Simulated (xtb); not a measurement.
# GFN2-xTB (symmetry threshold 0.1) run of GeH2SF2 (SMILES [F][GeH]([F])[SH])

Wanted: the harmonic vibrations of GeH2SF2. 

The calculation is run with xtb 6.7.1 later snapshot.

2 further runs of the same task are left out: 2 set aside as unsound or not needed.

### Step 1. The molecule

GeH2SF2: 6 atoms, total charge 0, spin state singlet. SMILES: `[F][GeH]([F])[SH]`. The shape was relaxed beforehand at GFN2-xTB. This is one conformer, not always the lowest.

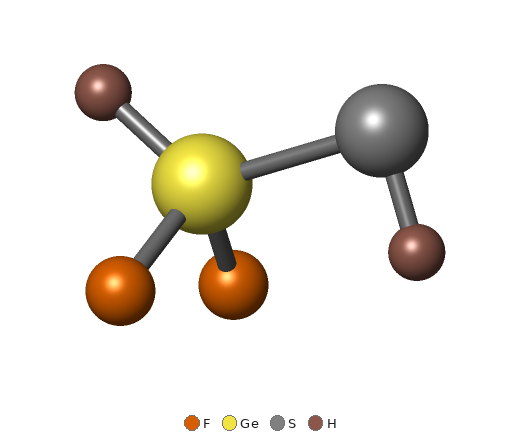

The structure, seen from a chosen angle (fluorine orange, germanium yellow, sulfur grey, hydrogen brown).

### Step 2. The harmonic vibrations at GFN2-xTB (symmetry threshold 0.1)

Contents of xcontrol:

```
$chrg 0
$spin 0
$symmetry
   desy=0.1
$end
```

Contents of mol.xyz:

```xyz
6

F      1.69611100    -0.04071400    -0.52226400
Ge     0.13602500    -0.49494400     0.11619100
F     -0.68580000    -0.81755800    -1.39015200
S     -0.79384000     1.24184300     1.08300300
H      0.34254300    -1.83495100     0.75755500
H     -0.69503800     1.94632500    -0.04434300
```

The run is started by

```sh
$ xtb --input xcontrol --hess --gfn 2 -- mol.xyz > mol.out 2> xtb.err
```

The log of the run:

```text
* xtb version 6.7.1
[...]
          :  # basis functions                  30          :
[...]
          :  # electrons                        26          :
[...]
          :  Hamiltonian                  GFN2-xTB          :
[...]
          :  net charge                          0          :
          :  unpaired electrons                  0          :
[...]
   *** convergence criteria satisfied after 11 iterations ***
[...]
         ::                     SUMMARY                     ::
         :::::::::::::::::::::::::::::::::::::::::::::::::::::
         :: total energy             -15.773544316514 Eh    ::
         :: gradient norm              0.000020317978 Eh/a0 ::
         :: HOMO-LUMO gap              4.691801123142 eV    ::
         ::.................................................::
         :: SCC energy               -15.800442412285 Eh    ::
         :: -> isotropic ES            0.017438718671 Eh    ::
         :: -> anisotropic ES          0.000377561285 Eh    ::
         :: -> anisotropic XC          0.000733827815 Eh    ::
         :: -> dispersion             -0.003142226660 Eh    ::
         :: repulsion energy           0.026898095770 Eh    ::
         :: add. restraining           0.000000000000 Eh    ::
         :: total charge              -0.000000000000 e     ::
         :::::::::::::::::::::::::::::::::::::::::::::::::::::
[...]
        13        2.0000           -0.4258002             -11.5866 (HOMO)
        14                         -0.2533784              -6.8948 (LUMO)
[...]
     #   Z          covCN         q      C6AA      α(0)
     1   9          0.715    -0.258    11.858     4.066
     2  32          3.259     0.395   185.243    25.504
     3   9          0.715    -0.258    11.867     4.068
     4  16          1.813    -0.166   148.045    20.479
     5   1          0.938     0.082     1.959     2.188
     6   1          0.923     0.206     1.071     1.619
[...]
     #   Z sym  total        # sym  WBO       # sym  WBO       # sym  WBO
 ---------------------------------------------------------------------------
     1   9      1.244 --     2      1.076
     2  32      3.968 --     3      1.076     1      1.076     4      1.035
                             5      0.729
     3   9      1.243 --     2      1.076
     4  16      2.225 --     2      1.035     6      0.903     5      0.149
     5   1      0.993 --     2      0.729     4      0.149
     6   1      0.958 --     4      0.903
 ---------------------------------------------------------------------------
[...]
molecular dipole:
                 x           y           z       tot (Debye)
 q only:       -0.358       0.133       0.781
   full:       -0.271      -0.097       0.748       2.037
molecular quadrupole (traceless):
[...]
 projected vibrational frequencies (cm⁻¹)
eigval :       -0.00    -0.00    -0.00     0.00     0.00     0.00
Molecule has no symmetry elements
It seems to be the C1 point group
eigval :       20.70   149.76   160.18   184.17   380.49   467.77
eigval :      470.71   549.90   555.75   723.29  1920.21  2378.87
 reduced masses (amu)
    1:     12.44    2:     16.03    3:     14.73    4:     20.85    5:     18.32    6:     20.96
    7:      1.21    8:      6.04    9:     10.54   10:     19.57   11:     14.25   12:     15.98
[...]
         ::                  THERMODYNAMIC                  ::
         :::::::::::::::::::::::::::::::::::::::::::::::::::::
         :: total free energy         -15.787165775853 Eh   ::
         ::.................................................::
         :: total energy              -15.773544317164 Eh   ::
         :: zero point energy           0.018138333869 Eh   ::
         :: G(RRHO) w/o ZPVE           -0.031759792558 Eh   ::
         :: G(RRHO) contrib.           -0.013621458689 Eh   ::
         :::::::::::::::::::::::::::::::::::::::::::::::::::::
[...]
          | TOTAL ENERGY              -15.773544317164 Eh   |
          | TOTAL ENTHALPY            -15.747571009671 Eh   |
          | TOTAL FREE ENERGY         -15.787165775853 Eh   |
          | GRADIENT NORM               0.000021277168 Eh/α |
[...]
```

Standard error:

```text
normal termination of xtb
```

Run time: 0.16 s. Hardware: 1 thread of Arm Neoverse N1, shared host.

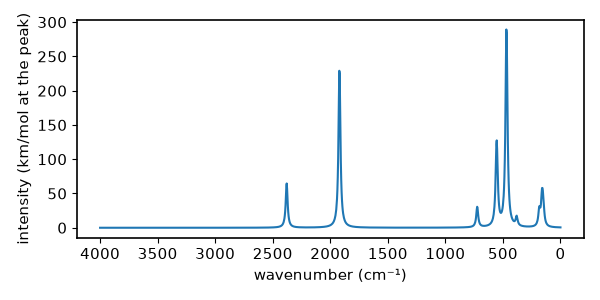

Harmonic infrared spectrum, unscaled, lines broadened by 10 cm⁻¹.

### Step 3. What came out

At GFN2-xTB (symmetry threshold 0.1):

| quantity | value |
| --- | --- |
| total energy | -15.77354 Eh |
| dipole moment | 2.04 D |
| HOMO energy | -11.59 eV |
| LUMO energy | -6.89 eV |
| HOMO–LUMO gap | 4.69 eV |
| dispersion energy | -8.25 kJ/mol |
| mean polarisability (D4 model) | 57.9 bohr³ |
| lowest harmonic wavenumber | 21 cm⁻¹ |
| highest harmonic wavenumber | 2379 cm⁻¹ |
| zero-point energy | 47.6 kJ/mol |

**Reading.** All 12 modes are real, though the softest (21 cm⁻¹) is within numerical noise. Mulliken charges run from -0.26 on F3 to +0.39 on Ge2.
